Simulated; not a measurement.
**Molecular dynamics of AlN2H6F3 (part 2 of 3)**

Continued. System: AlN2H6F3. Method: RKS revPBE-D4/def2-SVP. It belongs to a series of runs on one base structure; here: dynamics from the highest image of the converged band.

Geometry of the input (Å):
```
Al -0.1224  -1.6932  0.4715
N  -1.0523  -0.1227  -0.3638
F  -0.0912  -2.8036  -0.7993
F  -1.1113  -2.0319  1.7965
H  1.4881  0.9153  0.2998
F  1.3785  -0.9767  0.8472
H  -0.3805  0.6884  -0.3585
N  1.2839  1.8477  -0.0763
H  -1.8993  0.1482  0.1550
H  -1.3294  -0.3121  -1.3371
H  1.2080  1.9230  -1.0887
H  0.6277  2.4176  0.4538
```

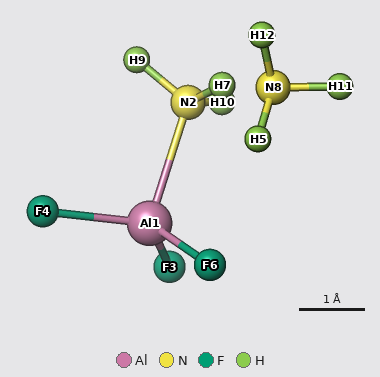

Fig. 1: The geometry at step 139 of the log (ball-and-stick view, seen at a tilt; atoms are numbered from 1 in the order of the input).

Log, continued:
```
md step    86: t =    43.00 fs  T =   164.2 K  F+E_penalty+E_count = -17817.13299627 eV  E_kin = 0.212250 eV  conserved = -17816.92074656 eV  (29 SCF iters, 3 dispersion substeps)
md step    87: t =    43.50 fs  T =   145.0 K  F+E_penalty+E_count = -17817.10766351 eV  E_kin = 0.187398 eV  conserved = -17816.92026532 eV  (29 SCF iters, 3 dispersion substeps)
md step    88: t =    44.00 fs  T =   125.5 K  F+E_penalty+E_count = -17817.08195458 eV  E_kin = 0.162196 eV  conserved = -17816.91975859 eV  (29 SCF iters, 3 dispersion substeps)
md step    89: t =    44.50 fs  T =   111.5 K  F+E_penalty+E_count = -17817.06360353 eV  E_kin = 0.144177 eV  conserved = -17816.91942660 eV  (28 SCF iters, 3 dispersion substeps)
md step    90: t =    45.00 fs  T =   107.1 K  F+E_penalty+E_count = -17817.05777080 eV  E_kin = 0.138414 eV  conserved = -17816.91935730 eV  (29 SCF iters, 3 dispersion substeps)
md step    91: t =    45.50 fs  T =   113.0 K  F+E_penalty+E_count = -17817.06559086 eV  E_kin = 0.146067 eV  conserved = -17816.91952430 eV  (29 SCF iters, 3 dispersion substeps)
md step    92: t =    46.00 fs  T =   127.4 K  F+E_penalty+E_count = -17817.08449241 eV  E_kin = 0.164661 eV  conserved = -17816.91983176 eV  (29 SCF iters, 3 dispersion substeps)
md step    93: t =    46.50 fs  T =   146.6 K  F+E_penalty+E_count = -17817.10964513 eV  E_kin = 0.189475 eV  conserved = -17816.92016995 eV  (29 SCF iters, 3 dispersion substeps)
md step    94: t =    47.00 fs  T =   166.5 K  F+E_penalty+E_count = -17817.13569379 eV  E_kin = 0.215244 eV  conserved = -17816.92045000 eV  (29 SCF iters, 3 dispersion substeps)
md step    95: t =    47.50 fs  T =   183.8 K  F+E_penalty+E_count = -17817.15822370 eV  E_kin = 0.237615 eV  conserved = -17816.92060850 eV  (30 SCF iters, 3 dispersion substeps)
md step    96: t =    48.00 fs  T =   196.7 K  F+E_penalty+E_count = -17817.17483165 eV  E_kin = 0.254233 eV  conserved = -17816.92059845 eV  (29 SCF iters, 3 dispersion substeps)
md step    97: t =    48.50 fs  T =   205.4 K  F+E_penalty+E_count = -17817.18587842 eV  E_kin = 0.265483 eV  conserved = -17816.92039566 eV  (28 SCF iters, 3 dispersion substeps)
md step    98: t =    49.00 fs  T =   212.5 K  F+E_penalty+E_count = -17817.19477485 eV  E_kin = 0.274734 eV  conserved = -17816.92004076 eV  (28 SCF iters, 3 dispersion substeps)
md step    99: t =    49.50 fs  T =   222.4 K  F+E_penalty+E_count = -17817.20720243 eV  E_kin = 0.287521 eV  conserved = -17816.91968172 eV  (29 SCF iters, 3 dispersion substeps)
md step   100: t =    50.00 fs  T =   239.2 K  F+E_penalty+E_count = -17817.22874820 eV  E_kin = 0.309212 eV  conserved = -17816.91953647 eV  (29 SCF iters, 3 dispersion substeps)
md step   101: t =    50.50 fs  T =   264.5 K  F+E_penalty+E_count = -17817.26164168 eV  E_kin = 0.341900 eV  conserved = -17816.91974139 eV  (29 SCF iters, 3 dispersion substeps)
md step   102: t =    51.00 fs  T =   296.0 K  F+E_penalty+E_count = -17817.30280389 eV  E_kin = 0.382590 eV  conserved = -17816.92021341 eV  (29 SCF iters, 3 dispersion substeps)
md step   103: t =    51.50 fs  T =   328.4 K  F+E_penalty+E_count = -17817.34512833 eV  E_kin = 0.424438 eV  conserved = -17816.92069057 eV  (29 SCF iters, 3 dispersion substeps)
md step   104: t =    52.00 fs  T =   356.2 K  F+E_penalty+E_count = -17817.38137595 eV  E_kin = 0.460448 eV  conserved = -17816.92092751 eV  (29 SCF iters, 3 dispersion substeps)
md step   105: t =    52.50 fs  T =   376.8 K  F+E_penalty+E_count = -17817.40788028 eV  E_kin = 0.487029 eV  conserved = -17816.92085140 eV  (29 SCF iters, 3 dispersion substeps)
md step   106: t =    53.00 fs  T =   390.8 K  F+E_penalty+E_count = -17817.42574238 eV  E_kin = 0.505178 eV  conserved = -17816.92056410 eV  (29 SCF iters, 3 dispersion substeps)
md step   107: t =    53.50 fs  T =   401.6 K  F+E_penalty+E_count = -17817.43938837 eV  E_kin = 0.519149 eV  conserved = -17816.92023924 eV  (29 SCF iters, 3 dispersion substeps)
md step   108: t =    54.00 fs  T =   413.1 K  F+E_penalty+E_count = -17817.45396336 eV  E_kin = 0.533948 eV  conserved = -17816.92001498 eV  (29 SCF iters, 3 dispersion substeps)
md step   109: t =    54.50 fs  T =   428.0 K  F+E_penalty+E_count = -17817.47315736 eV  E_kin = 0.553209 eV  conserved = -17816.91994863 eV  (29 SCF iters, 3 dispersion substeps)
md step   110: t =    55.00 fs  T =   447.3 K  F+E_penalty+E_count = -17817.49822658 eV  E_kin = 0.578198 eV  conserved = -17816.92002831 eV  (29 SCF iters, 3 dispersion substeps)
md step   111: t =    55.50 fs  T =   470.3 K  F+E_penalty+E_count = -17817.52808561 eV  E_kin = 0.607871 eV  conserved = -17816.92021487 eV  (29 SCF iters, 3 dispersion substeps)
md step   112: t =    56.00 fs  T =   494.7 K  F+E_penalty+E_count = -17817.55987990 eV  E_kin = 0.639405 eV  conserved = -17816.92047497 eV  (29 SCF iters, 3 dispersion substeps)
md step   113: t =    56.50 fs  T =   517.4 K  F+E_penalty+E_count = -17817.58954487 eV  E_kin = 0.668760 eV  conserved = -17816.92078472 eV  (29 SCF iters, 3 dispersion substeps)
md step   114: t =    57.00 fs  T =   534.7 K  F+E_penalty+E_count = -17817.61228189 eV  E_kin = 0.691176 eV  conserved = -17816.92110600 eV  (29 SCF iters, 3 dispersion substeps)
md step   115: t =    57.50 fs  T =   543.0 K  F+E_penalty+E_count = -17817.62326099 eV  E_kin = 0.701898 eV  conserved = -17816.92136276 eV  (29 SCF iters, 3 dispersion substeps)
md step   116: t =    58.00 fs  T =   539.5 K  F+E_penalty+E_count = -17817.61884773 eV  E_kin = 0.697396 eV  conserved = -17816.92145204 eV  (29 SCF iters, 3 dispersion substeps)
md step   117: t =    58.50 fs  T =   523.6 K  F+E_penalty+E_count = -17817.59813550 eV  E_kin = 0.676829 eV  conserved = -17816.92130625 eV  (29 SCF iters, 3 dispersion substeps)
md step   118: t =    59.00 fs  T =   497.3 K  F+E_penalty+E_count = -17817.56383258 eV  E_kin = 0.642856 eV  conserved = -17816.92097665 eV  (28 SCF iters, 3 dispersion substeps)
md step   119: t =    59.50 fs  T =   464.7 K  F+E_penalty+E_count = -17817.52134508 eV  E_kin = 0.600698 eV  conserved = -17816.92064725 eV  (28 SCF iters, 3 dispersion substeps)
md step   120: t =    60.00 fs  T =   429.7 K  F+E_penalty+E_count = -17817.47597365 eV  E_kin = 0.555460 eV  conserved = -17816.92051354 eV  (29 SCF iters, 3 dispersion substeps)
md step   121: t =    60.50 fs  T =   394.1 K  F+E_penalty+E_count = -17817.43004077 eV  E_kin = 0.509432 eV  conserved = -17816.92060850 eV  (29 SCF iters, 3 dispersion substeps)
md step   122: t =    61.00 fs  T =   357.2 K  F+E_penalty+E_count = -17817.38242201 eV  E_kin = 0.461660 eV  conserved = -17816.92076190 eV  (28 SCF iters, 3 dispersion substeps)
md step   123: t =    61.50 fs  T =   317.4 K  F+E_penalty+E_count = -17817.33103329 eV  E_kin = 0.410284 eV  conserved = -17816.92074974 eV  (29 SCF iters, 3 dispersion substeps)
md step   124: t =    62.00 fs  T =   275.2 K  F+E_penalty+E_count = -17817.27614662 eV  E_kin = 0.355671 eV  conserved = -17816.92047607 eV  (29 SCF iters, 3 dispersion substeps)
md step   125: t =    62.50 fs  T =   233.5 K  F+E_penalty+E_count = -17817.22189045 eV  E_kin = 0.301867 eV  conserved = -17816.92002328 eV  (29 SCF iters, 3 dispersion substeps)
md step   126: t =    63.00 fs  T =   197.7 K  F+E_penalty+E_count = -17817.17511399 eV  E_kin = 0.255545 eV  conserved = -17816.91956861 eV  (29 SCF iters, 3 dispersion substeps)
md step   127: t =    63.50 fs  T =   172.9 K  F+E_penalty+E_count = -17817.14276598 eV  E_kin = 0.223499 eV  conserved = -17816.91926725 eV  (30 SCF iters, 3 dispersion substeps)
md step   128: t =    64.00 fs  T =   162.7 K  F+E_penalty+E_count = -17817.12951797 eV  E_kin = 0.210333 eV  conserved = -17816.91918494 eV  (30 SCF iters, 3 dispersion substeps)
md step   129: t =    64.50 fs  T =   168.2 K  F+E_penalty+E_count = -17817.13668711 eV  E_kin = 0.217386 eV  conserved = -17816.91930088 eV  (30 SCF iters, 3 dispersion substeps)
md step   130: t =    65.00 fs  T =   187.9 K  F+E_penalty+E_count = -17817.16247872 eV  E_kin = 0.242927 eV  conserved = -17816.91955188 eV  (30 SCF iters, 3 dispersion substeps)
md step   131: t =    65.50 fs  T =   219.0 K  F+E_penalty+E_count = -17817.20292412 eV  E_kin = 0.283049 eV  conserved = -17816.91987497 eV  (29 SCF iters, 3 dispersion substeps)
md step   132: t =    66.00 fs  T =   257.3 K  F+E_penalty+E_count = -17817.25287375 eV  E_kin = 0.332649 eV  conserved = -17816.92022479 eV  (29 SCF iters, 3 dispersion substeps)
md step   133: t =    66.50 fs  T =   298.8 K  F+E_penalty+E_count = -17817.30678046 eV  E_kin = 0.386221 eV  conserved = -17816.92055991 eV  (29 SCF iters, 3 dispersion substeps)
md step   134: t =    67.00 fs  T =   339.3 K  F+E_penalty+E_count = -17817.35941932 eV  E_kin = 0.438596 eV  conserved = -17816.92082309 eV  (29 SCF iters, 3 dispersion substeps)
md step   135: t =    67.50 fs  T =   375.9 K  F+E_penalty+E_count = -17817.40679668 eV  E_kin = 0.485852 eV  conserved = -17816.92094454 eV  (29 SCF iters, 3 dispersion substeps)
md step   136: t =    68.00 fs  T =   407.2 K  F+E_penalty+E_count = -17817.44717493 eV  E_kin = 0.526290 eV  conserved = -17816.92088518 eV  (29 SCF iters, 3 dispersion substeps)
md step   137: t =    68.50 fs  T =   433.9 K  F+E_penalty+E_count = -17817.48153290 eV  E_kin = 0.560826 eV  conserved = -17816.92070714 eV  (29 SCF iters, 3 dispersion substeps)
md step   138: t =    69.00 fs  T =   457.9 K  F+E_penalty+E_count = -17817.51249208 eV  E_kin = 0.591904 eV  conserved = -17816.92058767 eV  (29 SCF iters, 3 dispersion substeps)
md step   139: t =    69.50 fs  T =   480.4 K  F+E_penalty+E_count = -17817.54163329 eV  E_kin = 0.620930 eV  conserved = -17816.92070343 eV  (29 SCF iters, 3 dispersion substeps)
md step   140: t =    70.00 fs  T =   499.7 K  F+E_penalty+E_count = -17817.56695142 eV  E_kin = 0.645895 eV  conserved = -17816.92105595 eV  (29 SCF iters, 3 dispersion substeps)
md step   141: t =    70.50 fs  T =   511.7 K  F+E_penalty+E_count = -17817.58290825 eV  E_kin = 0.661476 eV  conserved = -17816.92143225 eV  (29 SCF iters, 3 dispersion substeps)
md step   142: t =    71.00 fs  T =   512.2 K  F+E_penalty+E_count = -17817.58358836 eV  E_kin = 0.662019 eV  conserved = -17816.92156967 eV  (29 SCF iters, 3 dispersion substeps)
md step   143: t =    71.50 fs  T =   499.2 K  F+E_penalty+E_count = -17817.56660130 eV  E_kin = 0.645244 eV  conserved = -17816.92135683 eV  (28 SCF iters, 3 dispersion substeps)
md step   144: t =    72.00 fs  T =   474.9 K  F+E_penalty+E_count = -17817.53479771 eV  E_kin = 0.613905 eV  conserved = -17816.92089300 eV  (29 SCF iters, 3 dispersion substeps)
md step   145: t =    72.50 fs  T =   444.4 K  F+E_penalty+E_count = -17817.49488325 eV  E_kin = 0.574495 eV  conserved = -17816.92038811 eV  (29 SCF iters, 3 dispersion substeps)
md step   146: t =    73.00 fs  T =   413.3 K  F+E_penalty+E_count = -17817.45430564 eV  E_kin = 0.534283 eV  conserved = -17816.92002273 eV  (29 SCF iters, 3 dispersion substeps)
md step   147: t =    73.50 fs  T =   385.7 K  F+E_penalty+E_count = -17817.41848399 eV  E_kin = 0.498615 eV  conserved = -17816.91986871 eV  (29 SCF iters, 3 dispersion substeps)
md step   148: t =    74.00 fs  T =   363.4 K  F+E_penalty+E_count = -17817.38963067 eV  E_kin = 0.469736 eV  conserved = -17816.91989420 eV  (29 SCF iters, 3 dispersion substeps)
md step   149: t =    74.50 fs  T =   345.9 K  F+E_penalty+E_count = -17817.36715282 eV  E_kin = 0.447133 eV  conserved = -17816.92002031 eV  (29 SCF iters, 3 dispersion substeps)
md step   150: t =    75.00 fs  T =   331.6 K  F+E_penalty+E_count = -17817.34883589 eV  E_kin = 0.428661 eV  conserved = -17816.92017444 eV  (29 SCF iters, 3 dispersion substeps)
md step   151: t =    75.50 fs  T =   318.5 K  F+E_penalty+E_count = -17817.33199819 eV  E_kin = 0.411685 eV  conserved = -17816.92031338 eV  (29 SCF iters, 3 dispersion substeps)
md step   152: t =    76.00 fs  T =   304.7 K  F+E_penalty+E_count = -17817.31423439 eV  E_kin = 0.393818 eV  conserved = -17816.92041628 eV  (29 SCF iters, 3 dispersion substeps)
md step   153: t =    76.50 fs  T =   288.8 K  F+E_penalty+E_count = -17817.29382541 eV  E_kin = 0.373365 eV  conserved = -17816.92046077 eV  (28 SCF iters, 3 dispersion substeps)
md step   154: t =    77.00 fs  T =   270.6 K  F+E_penalty+E_count = -17817.27013155 eV  E_kin = 0.349722 eV  conserved = -17816.92040931 eV  (28 SCF iters, 3 dispersion substeps)
md step   155: t =    77.50 fs  T =   250.6 K  F+E_penalty+E_count = -17817.24413834 eV  E_kin = 0.323907 eV  conserved = -17816.92023133 eV  (28 SCF iters, 3 dispersion substeps)
md step   156: t =    78.00 fs  T =   231.2 K  F+E_penalty+E_count = -17817.21879795 eV  E_kin = 0.298835 eV  conserved = -17816.91996307 eV  (28 SCF iters, 3 dispersion substeps)
md step   157: t =    78.50 fs  T =   215.5 K  F+E_penalty+E_count = -17817.19833083 eV  E_kin = 0.278588 eV  conserved = -17816.91974278 eV  (28 SCF iters, 3 dispersion substeps)
md step   158: t =    79.00 fs  T =   206.1 K  F+E_penalty+E_count = -17817.18608819 eV  E_kin = 0.266349 eV  conserved = -17816.91973918 eV  (28 SCF iters, 3 dispersion substeps)
md step   159: t =    79.50 fs  T =   202.8 K  F+E_penalty+E_count = -17817.18209256 eV  E_kin = 0.262094 eV  conserved = -17816.91999808 eV  (28 SCF iters, 3 dispersion substeps)
md step   160: t =    80.00 fs  T =   202.7 K  F+E_penalty+E_count = -17817.18243493 eV  E_kin = 0.262067 eV  conserved = -17816.92036836 eV  (28 SCF iters, 3 dispersion substeps)
md step   161: t =    80.50 fs  T =   201.8 K  F+E_penalty+E_count = -17817.18152197 eV  E_kin = 0.260908 eV  conserved = -17816.92061361 eV  (28 SCF iters, 3 dispersion substeps)
md step   162: t =    81.00 fs  T =   197.2 K  F+E_penalty+E_count = -17817.17555828 eV  E_kin = 0.254955 eV  conserved = -17816.92060294 eV  (28 SCF iters, 3 dispersion substeps)
md step   163: t =    81.50 fs  T =   188.9 K  F+E_penalty+E_count = -17817.16452173 eV  E_kin = 0.244127 eV  conserved = -17816.92039431 eV  (29 SCF iters, 3 dispersion substeps)
md step   164: t =    82.00 fs  T =   178.9 K  F+E_penalty+E_count = -17817.15138368 eV  E_kin = 0.231228 eV  conserved = -17816.92015614 eV  (28 SCF iters, 3 dispersion substeps)
md step   165: t =    82.50 fs  T =   169.9 K  F+E_penalty+E_count = -17817.13965226 eV  E_kin = 0.219626 eV  conserved = -17816.92002643 eV  (28 SCF iters, 3 dispersion substeps)
md step   166: t =    83.00 fs  T =   163.4 K  F+E_penalty+E_count = -17817.13129366 eV  E_kin = 0.211264 eV  conserved = -17816.92002996 eV  (28 SCF iters, 3 dispersion substeps)
md step   167: t =    83.50 fs  T =   159.5 K  F+E_penalty+E_count = -17817.12628296 eV  E_kin = 0.206183 eV  conserved = -17816.92010035 eV  (28 SCF iters, 3 dispersion substeps)
md step   168: t =    84.00 fs  T =   157.3 K  F+E_penalty+E_count = -17817.12352858 eV  E_kin = 0.203370 eV  conserved = -17816.92015811 eV  (28 SCF iters, 3 dispersion substeps)
md step   169: t =    84.50 fs  T =   156.2 K  F+E_penalty+E_count = -17817.12204899 eV  E_kin = 0.201877 eV  conserved = -17816.92017233 eV  (28 SCF iters, 3 dispersion substeps)
md step   170: t =    85.00 fs  T =   155.7 K  F+E_penalty+E_count = -17817.12147929 eV  E_kin = 0.201312 eV  conserved = -17816.92016758 eV  (28 SCF iters, 3 dispersion substeps)
md step   171: t =    85.50 fs  T =   156.0 K  F+E_penalty+E_count = -17817.12176912 eV  E_kin = 0.201583 eV  conserved = -17816.92018657 eV  (28 SCF iters, 3 dispersion substeps)
md step   172: t =    86.00 fs  T =   156.6 K  F+E_penalty+E_count = -17817.12260532 eV  E_kin = 0.202364 eV  conserved = -17816.92024135 eV  (28 SCF iters, 3 dispersion substeps)
md step   173: t =    86.50 fs  T =   157.0 K  F+E_penalty+E_count = -17817.12326927 eV  E_kin = 0.202979 eV  conserved = -17816.92029074 eV  (28 SCF iters, 3 dispersion substeps)
md step   174: t =    87.00 fs  T =   157.0 K  F+E_penalty+E_count = -17817.12323540 eV  E_kin = 0.202964 eV  conserved = -17816.92027136 eV  (28 SCF iters, 3 dispersion substeps)
md step   175: t =    87.50 fs  T =   156.9 K  F+E_penalty+E_count = -17817.12303822 eV  E_kin = 0.202869 eV  conserved = -17816.92016898 eV  (28 SCF iters, 3 dispersion substeps)
md step   176: t =    88.00 fs  T =   158.1 K  F+E_penalty+E_count = -17817.12438423 eV  E_kin = 0.204319 eV  conserved = -17816.92006531 eV  (28 SCF iters, 3 dispersion substeps)
md step   177: t =    88.50 fs  T =   161.5 K  F+E_penalty+E_count = -17817.12889615 eV  E_kin = 0.208808 eV  conserved = -17816.92008817 eV  (28 SCF iters, 3 dispersion substeps)
md step   178: t =    89.00 fs  T =   167.1 K  F+E_penalty+E_count = -17817.13626729 eV  E_kin = 0.215985 eV  conserved = -17816.92028269 eV  (28 SCF iters, 3 dispersion substeps)
md step   179: t =    89.50 fs  T =   172.6 K  F+E_penalty+E_count = -17817.14366465 eV  E_kin = 0.223130 eV  conserved = -17816.92053472 eV  (29 SCF iters, 3 dispersion substeps)
md step   180: t =    90.00 fs  T =   175.4 K  F+E_penalty+E_count = -17817.14741800 eV  E_kin = 0.226766 eV  conserved = -17816.92065187 eV  (28 SCF iters, 3 dispersion substeps)
md step   181: t =    90.50 fs  T =   174.3 K  F+E_penalty+E_count = -17817.14581802 eV  E_kin = 0.225286 eV  conserved = -17816.92053198 eV  (28 SCF iters, 3 dispersion substeps)
md step   182: t =    91.00 fs  T =   170.5 K  F+E_penalty+E_count = -17817.14060766 eV  E_kin = 0.220354 eV  conserved = -17816.92025363 eV  (28 SCF iters, 3 dispersion substeps)
md step   183: t =    91.50 fs  T =   167.0 K  F+E_penalty+E_count = -17817.13585571 eV  E_kin = 0.215848 eV  conserved = -17816.92000725 eV  (28 SCF iters, 3 dispersion substeps)
md step   184: t =    92.00 fs  T =   166.5 K  F+E_penalty+E_count = -17817.13517691 eV  E_kin = 0.215236 eV  conserved = -17816.91994112 eV  (30 SCF iters, 3 dispersion substeps)
md step   185: t =    92.50 fs  T =   169.8 K  F+E_penalty+E_count = -17817.13952897 eV  E_kin = 0.219470 eV  conserved = -17816.92005881 eV  (29 SCF iters, 3 dispersion substeps)
md step   186: t =    93.00 fs  T =   175.5 K  F+E_penalty+E_count = -17817.14709910 eV  E_kin = 0.226854 eV  conserved = -17816.92024476 eV  (28 SCF iters, 3 dispersion substeps)
md step   187: t =    93.50 fs  T =   181.5 K  F+E_penalty+E_count = -17817.15495876 eV  E_kin = 0.234585 eV  conserved = -17816.92037419 eV  (28 SCF iters, 3 dispersion substeps)
md step   188: t =    94.00 fs  T =   186.1 K  F+E_penalty+E_count = -17817.16093907 eV  E_kin = 0.240543 eV  conserved = -17816.92039602 eV  (28 SCF iters, 3 dispersion substeps)
md step   189: t =    94.50 fs  T =   188.9 K  F+E_penalty+E_count = -17817.16446663 eV  E_kin = 0.244127 eV  conserved = -17816.92033936 eV  (28 SCF iters, 3 dispersion substeps)
md step   190: t =    95.00 fs  T =   190.3 K  F+E_penalty+E_count = -17817.16622730 eV  E_kin = 0.245968 eV  conserved = -17816.92025884 eV  (28 SCF iters, 3 dispersion substeps)
md step   191: t =    95.50 fs  T =   191.3 K  F+E_penalty+E_count = -17817.16741473 eV  E_kin = 0.247236 eV  conserved = -17816.92017894 eV  (28 SCF iters, 3 dispersion substeps)
md step   192: t =    96.00 fs  T =   192.9 K  F+E_penalty+E_count = -17817.16937071 eV  E_kin = 0.249291 eV  conserved = -17816.92007998 eV  (28 SCF iters, 3 dispersion substeps)
```

Timing: the revPBE-D4/def2-SVP dynamics run behind this (12 atoms in its input) took 6.7 min of wall time on 2 threads of Arm Neoverse V2, with a peak memory of 0.14 GiB. Command: `dft run input.yaml --threads 2 --pin off --max-ram 3072MiB --backend cpu --events-out ev --progress --plain --runs-dir out`. The host was shared, so the time is rough. The program was a development build.
